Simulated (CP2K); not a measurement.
# A workflow on C2H7NSSi (SMILES [SiH3]/N=C\CS)

Wanted: a structure relaxation (GFN2-xTB), then a structure relaxation of C2H7NSSi. 

The results are computed with CP2K 2026.2.

5 further runs of the same task are left out: 2 that didn't finish, 3 set aside as unsound or not needed.

## Step 1: Starting point

C2H7NSSi has 12 atoms, charge 0, and is taken as a singlet. SMILES: `[SiH3]/N=C\CS`. Geometry: a rough force-field guess. This is one conformer, not always the lowest. The run starts from this shape.

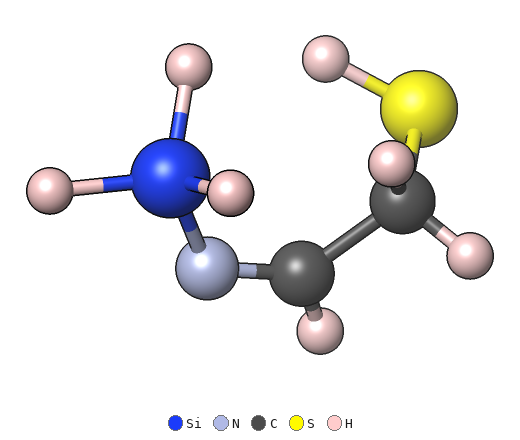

Viewed from a chosen angle; silicon blue, nitrogen light blue, carbon dark grey, sulfur yellow, hydrogen pink.

## Step 2: A geometry optimisation at GFN2-xTB (run 1)

File molecule.inp:

```
&GLOBAL
 PROJECT molecule
 RUN_TYPE GEO_OPT
 PRINT_LEVEL LOW
&END GLOBAL

&FORCE_EVAL
 METHOD QS
 &DFT
  &QS
   METHOD XTB
   EPS_DEFAULT 1.0E-10
   &XTB
    GFN_TYPE TBLITE
    &TBLITE
     METHOD GFN2
    &END TBLITE
    CHECK_ATOMIC_CHARGES F
   &END XTB
  &END QS
  &POISSON
   PERIODIC NONE
   POISSON_SOLVER ANALYTIC
  &END POISSON
  &SCF
   SCF_GUESS ATOMIC
   EPS_SCF 1.0E-06
   MAX_SCF 150
   ADDED_MOS 4
   &DIAGONALIZATION
    ALGORITHM STANDARD
   &END DIAGONALIZATION
   &MIXING
    METHOD DIRECT_P_MIXING
    ALPHA 0.4
   &END MIXING
  &END SCF
  &PRINT
   &MOMENTS
    PERIODIC F
    REFERENCE COM
    MAX_MOMENT 1
   &END MOMENTS
   &MULLIKEN OFF
   &END MULLIKEN
   &HIRSHFELD OFF
   &END HIRSHFELD
  &END PRINT
 &END DFT
 &SUBSYS
  ! box in angstrom
  &CELL
   ABC 15.2 14 12.7
   PERIODIC NONE
  &END CELL
  &COORD
   Si     6.222700     8.000800     6.353900
   N      6.655300     6.689300     5.382600
   C      7.644200     5.942300     5.658700
   C      8.728000     6.038300     6.819100
   S     10.194700     6.767300     6.205900
   H      5.005300     8.721500     5.717100
   H      5.877000     7.549500     7.703100
   H      7.367800     8.987200     6.424000
   H      7.888000     5.141700     4.996900
   H      8.866900     5.012800     7.192000
   H      8.260000     6.603700     7.686300
   H      9.672200     7.944500     5.839900
  &END COORD
 &END SUBSYS
&END FORCE_EVAL

&MOTION
 &GEO_OPT
  OPTIMIZER LBFGS
  MAX_ITER 100
  MAX_FORCE 4.5E-04
  RMS_FORCE 3.0E-04
 &END GEO_OPT
 &PRINT
  &TRAJECTORY
   &EACH
    GEO_OPT 1
   &END EACH
  &END TRAJECTORY
  &FORCES ON
   &EACH
    GEO_OPT 1
   &END EACH
  &END FORCES
  &RESTART OFF
  &END RESTART
  &RESTART_HISTORY OFF
  &END RESTART_HISTORY
 &END PRINT
&END MOTION
```

Run with:

```
OMP_NUM_THREADS=1 cp2k.psmp -i molecule.inp -o molecule.out
```

The log of the run:

```text
CP2K| version string:                                       CP2K version 2026.2
[...]
 GLOBAL| Method name                                                        CP2K
[...]
 GLOBAL| Run type                                                        GEO_OPT
[...]
                             - Atoms:                                         12
[...]
                             - Spherical basis functions:                     37
[...]
 Number of electrons:                                                         30
[...]
  *** SCF run converged in    16 steps ***
[...]
 ENERGY| Total FORCE_EVAL ( QS ) energy [hartree]            -15.719855639898840
[...]
 OPT| Step number                                                              1
[...]
 OPT| Total energy [hartree]                                      -15.7308061560
[...]
 OPT| Step number                                                             28
[...]
 OPT| Total energy [hartree]                                      -15.7380117955
[...]
 OPT| Step number                                                             29
[...]
 OPT| Total energy [hartree]                                      -15.7380126809
[...]
 ***                    GEOMETRY OPTIMIZATION COMPLETED                      ***
[...]
  *** SCF run converged in     1 steps ***
[...]
  Fermi energy:                                                -0.31325849554494
[...]
 TB_DIPOLE| Moment [Debye]         -0.45261651       0.01345341       0.64623250
 TB_DIPOLE| Derivative [a.u.]       0.00000000       0.00000000       0.00000000
 ENERGY| Total FORCE_EVAL ( QS ) energy [hartree]            -15.738012680916054
[...]
```

It took 2.1 s on 1 thread of Arm Neoverse N1, shared host; peak memory 0.14 GiB.

Step by step:

| step | energy from the first frame kept (eV) | largest force (eV/Å) |
| --- | --- | --- |
| 1 | 0.0000 | 2.8063 |
| 3 | -0.0933 | 0.8104 |
| 5 | -0.1298 | 0.3007 |
| 7 | -0.1515 | 0.7040 |
| 9 | -0.1670 | 0.2198 |
| 11 | -0.1752 | 0.2062 |
| 13 | -0.1813 | 0.1235 |
| 15 | -0.1863 | 0.1943 |
| 17 | -0.1895 | 0.0884 |
| 19 | -0.1914 | 0.2523 |
| 21 | -0.1933 | 0.0994 |
| 23 | -0.1949 | 0.0723 |
| 25 | -0.1957 | 0.0366 |
| 27 | -0.1960 | 0.1213 |
| 29 | -0.1961 | 0.0146 |
| 30 | -0.1961 | 0.0146 |

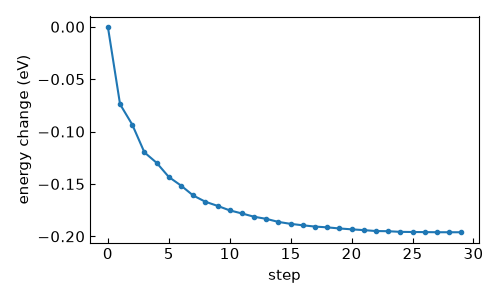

Energy along the run.

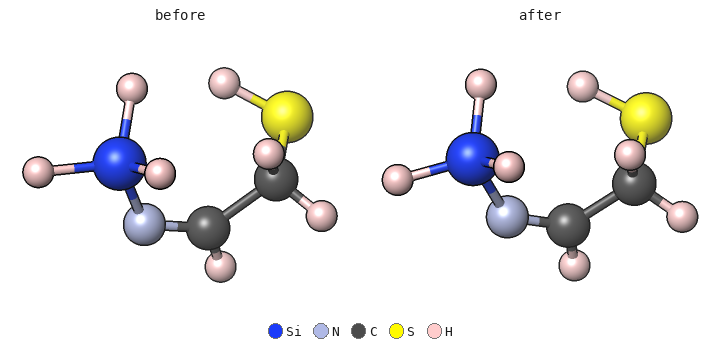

Before and after, at one scale.

After the run. Bond lengths: Si1–N2 1.728 Å, N2–C3 1.249 Å, C3–C4 1.494 Å, C4–S5 1.833 Å, Si1–H6 1.457 Å, Si1–H7 1.465 Å, Si1–H8 1.468 Å, C3–H9 1.091 Å, C4–H10 1.089 Å, C4–H11 1.090 Å, S5–H12 1.333 Å. Some angles: Si1–N2–C3 133.8°, N2–C3–C4 126.9°, C3–C4–S5 107.0°, N2–Si1–H6 102.8°, N2–Si1–H7 111.7°, N2–Si1–H8 110.0°, N2–C3–H9 118.3°, C4–C3–H9 114.7°, C3–C4–H10 112.2°, C3–C4–H11 112.2°.

## Step 3: A geometry optimisation at GFN2-xTB (run 2)

File molecule.inp:

```
&global
   project molecule
   run_type GEO_OPT
   print_level LOW
&end

&force_eval
   method Quickstep
   &dft
      &qs
         method XTB
         eps_default 1.0E-10
         &xtb
            gfn_type TBLITE
            &tblite
               method GFN2
            &end
            check_atomic_charges F
         &end
      &end
      &poisson
         periodic NONE
         poisson_solver ANALYTIC
      &end
      # SCF settings
      &scf
         scf_guess ATOMIC
         eps_scf 1.0E-06
         max_scf 150
         added_mos 4
         &diagonalization
            algorithm STANDARD
         &end
         &mixing
            method DIRECT_P_MIXING
            alpha 0.4
         &end
      &end
      # extra output
      &print
         &moments
            periodic F
            reference COM
            max_moment 1
         &end
         &mulliken OFF
         &end
         &hirshfeld OFF
         &end
      &end
   &end
   # atoms, cell and kinds
   &subsys
      &cell
         abc 13.3 13.6 15.2
         periodic NONE
      &end
      &coord
         Si     7.000220     7.402402     6.457437
         N      5.766255     6.395300     7.017506
         C      5.770237     5.912126     8.191682
         C      6.854037     6.008126     9.352082
         S      8.320737     6.737125     8.738882
         H      6.712393     7.781138     4.980718
         H      7.081124     8.617374     7.270343
         H      8.322521     6.668594     6.504348
         H      4.977479     5.261346     8.485620
         H      6.992937     4.982625     9.724982
         H      6.386037     6.573526    10.219282
         H      7.798237     7.914326     8.372882
      &end
   &end
&end

# ionic moves
&motion
   &geo_opt
      optimizer LBFGS
      max_iter 100
      max_force 4.5E-04
      rms_force 3.0E-04
   &end
   &print
      &trajectory
         &each
            geo_opt 1
         &end
      &end
      &forces ON
         &each
            geo_opt 1
         &end
      &end
      &restart OFF
      &end
      &restart_history OFF
      &end
   &end
&end
```

Run with:

```
OMP_NUM_THREADS=1 cp2k.psmp -i molecule.inp -o molecule.out
```

The log of the run:

```text
CP2K| version string:                                       CP2K version 2026.2
 CP2K| Input file name                                              molecule.inp

 GLOBAL| Basis set file name                                           BASIS_SET
 GLOBAL| Potential file name                                           POTENTIAL
 GLOBAL| Coordinate file name                                      __STD_INPUT__
 GLOBAL| Method name                                                        CP2K
 GLOBAL| Project name                                                   molecule
 GLOBAL| Run type                                                        GEO_OPT
 GLOBAL| FFT library                                                       FFTW3
 GLOBAL| Diagonalization library                                       ScaLAPACK
 GLOBAL| Global print level                                                  LOW
 GLOBAL| Total number of message passing processes                             1
 GLOBAL| Number of threads for this process                                    1
 GLOBAL| CPU model name                                                  UNKNOWN

 GENERATE|  Preliminary Number of Bonds generated:                             0
 GENERATE|  Achieved consistency in connectivity generation.

                  #####   #####        #     #   #     #       #
                 #     # #     #      #    ##### #     #   # #####  ####
                 #     # #           #       #   ###   #       #   #    #
                 #     #  #####     #        #   #  #  #   #   #   ######
                 #   # #       #   #         #   #   # #   #   #   #
                 #    #  #     #  #          #   #  #  # # #   #    #   #
                  #### #  #####  #           #   ###   ##  #   #     ###

                                   GFN2-xTB
                                 Version 0.0

 TOTAL NUMBERS AND MAXIMUM NUMBERS

[... 186 lines left out ...]
  Repulsive potential energy:                                   0.17709294135628
[... 170 lines left out ...]
 TB_DIPOLE| Ref. Point [Bohr]      13.40436406      12.65522267      14.86159011
[... 186 lines left out ...]
 OPT| Convergence limit for maximum gradient                        0.0004500000
[... 201 lines left out ...]
  Self-consistent dispersion energy:                           -0.00906405389991
[... 166 lines left out ...]
 OPT| Convergence limit for RMS gradient                            0.0003000000
[... 199 lines left out ...]
  Electronic entropic energy:                                  -0.00000000000000
[... 177 lines left out ...]
 OPT| Total energy [hartree]                                      -15.7336720807
[... 203 lines left out ...]
  Core Hamiltonian energy:                                    -15.94649789134273
[... 166 lines left out ...]
 TB_DIPOLE| Dipole type                                             non-periodic
[... 177 lines left out ...]
 OPT| RMS step size is converged                                              NO
[... 199 lines left out ...]
  Electrostatic energy:                                         0.04242733972398
[... 163 lines left out ...]
 OPT| Maximum gradient is converged                                           NO
[... 194 lines left out ...]
  Non-self consistent dispersion energy:                        0.00001366536078
[... 168 lines left out ...]
 TB_DIPOLE| Derivative [a.u.]       0.00000000       0.00000000       0.00000000
[... 183 lines left out ...]
 OPT| RMS gradient is converged                                               NO
[... 1 line left out ...]
 OPT| Estimated peak process memory after this step [MiB]                    141

 *** MAXIMUM NUMBER OF OPTIMIZATION STEPS REACHED ***
 ***        EXITING GEOMETRY OPTIMIZATION         ***

 write_final_structure: Optimization not yet converged, writing XYZ file anyway:
  molecule-FINAL-1_100.xyz

 write_final_structure: Optimization not yet converged, writing CIF file anyway:
  molecule-FINAL-1_100.cif

 write_final_structure: Done!

 MEMORY| Estimated peak process memory [MiB]                                 141

 -------------------------------------------------------------------------------
 -                                                                             -
 -                                T I M I N G                                  -
 -                                                                             -
 -------------------------------------------------------------------------------
 SUBROUTINE                       CALLS  ASD         SELF TIME        TOTAL TIME
                                MAXIMUM       AVERAGE  MAXIMUM  AVERAGE  MAXIMUM
 CP2K                                 1  1.0    0.004    0.004    5.835    5.835
 cp_geo_opt                           1  2.0    0.000    0.000    5.825    5.825
 geoopt_lbfgs                         1  3.0    0.004    0.004    5.825    5.825
 cp_opt_gopt_step                   100  4.0    0.020    0.020    5.820    5.820
 cp_eval_at                         111  5.0    0.020    0.020    5.771    5.771
 qs_forces                          111  6.0    0.014    0.014    5.748    5.748
 qs_energies                        111  7.0    0.007    0.007    5.055    5.055
 scf_env_do_scf                     111  8.0    0.005    0.005    3.922    3.922
 scf_env_do_scf_inner_loop         1132  9.0    0.542    0.542    3.909    3.909
 qs_scf_new_mos                    1132 10.0    0.020    0.020    2.341    2.341
 cp_dbcsr_plus_fm_fm_t             1354 11.8    0.021    0.021    1.356    1.356
 calculate_dm_sparse               1243 11.0    0.010    0.010    1.259    1.259
 dbcsr_multiply_generic            1894 13.0    0.076    0.076    1.219    1.219
 rebuild_ks_matrix                 1243 10.7    0.003    0.003    1.012    1.012
 build_tblite_ks_matrix            1243 11.7    0.956    0.956    1.009    1.009
 -------------------------------------------------------------------------------

 -------------------------------------------------------------------------------
```

It took 6.3 s on 1 thread of Arm Neoverse N1, shared host; peak memory 0.14 GiB.

The run stopped without converging.

## Step 4: Summary of results

| quantity | value |
| --- | --- |
| run 1, GFN2-xTB: total energy at the end | -15.73801 Eh |
| run 1, GFN2-xTB: dipole moment (from atomic charges alone) | 0.79 D |
| run 2, GFN2-xTB | no result (not converged) |

The dipole (run 1, GFN2-xTB) comes from point charges on the atoms alone, without atomic dipoles, so it is partial. The optimisation (run 1, GFN2-xTB) took 29 steps and changed the energy by -0.494 eV. 1 of the 2 runs did not end normally.
